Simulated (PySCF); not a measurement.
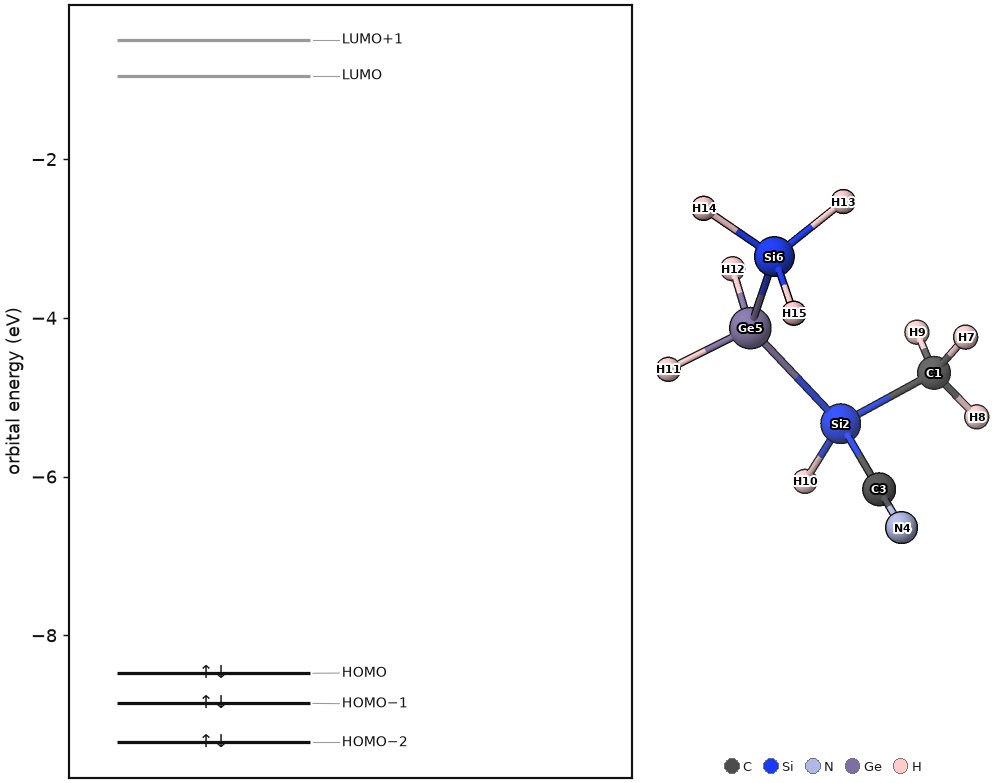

C₂H₉GeNSi₂, SMILES C[Si@@H](C#N)[GeH2][SiH3], singlet. Kohn-Sham orbital energies near the frontier, PBE0/def2-SVPD with PySCF, at a GFN2-xTB geometry (no frequency check), isolated molecule; empty levels in grey, levels within 0.03 eV side by side.

Question: Where do the frontier orbitals lie?

Answer: HOMO at −8.48 eV, LUMO at −0.95 eV, 7.53 eV apart.

Question: On which atoms do HOMO and LUMO mostly sit?

Answer: HOMO: Ge5 28 %, Si2 22 %, Si6 12 %. LUMO: Si2 22 %, Ge5 19 %, Si6 16 % (Löwdin shares).

Known limits of this run: the tight-binding geometry is rougher than a DFT one and adds to the error; one conformer of a flexible molecule.

Run time: the TDDFT PBE0/def2-SVPD run behind this (15 atoms in its input) took 54 s of wall time on one thread of Arm Neoverse V1, with a peak memory of 0.83 GiB. The host was shared with other jobs.
